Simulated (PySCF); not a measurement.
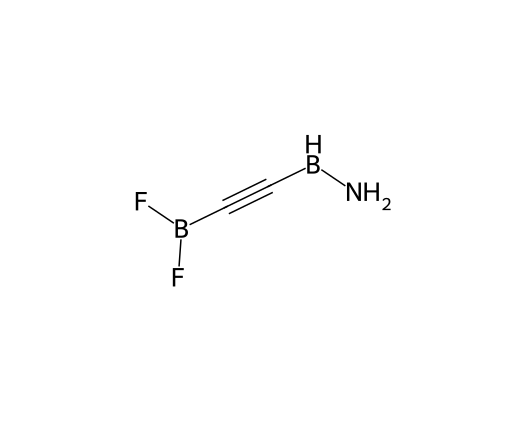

The computed structure is the end point of a PBE0-D3(BJ)/def2-SVP optimisation. No frequency run is at hand to confirm it as a minimum. Properties computed with B3LYP/6-31G*, gas phase (PySCF 2.14.0).

What does the calculation give?

The species is C2H3B2F2N (`NBC#CB(F)F`).
- dipole moment: 3.48 D
- HOMO energy (Kohn–Sham orbital): −7.56 eV
- LUMO energy (Kohn–Sham orbital): −1.03 eV
- HOMO–LUMO gap: 6.53 eV

The B3LYP/6-31G* indirect spin-spin coupling run behind this (10 atoms in its input) needed 13 s (wall time) on one thread of Arm Neoverse V2, with a peak memory of 0.52 GiB. The host was shared with other jobs, which can slow a run.
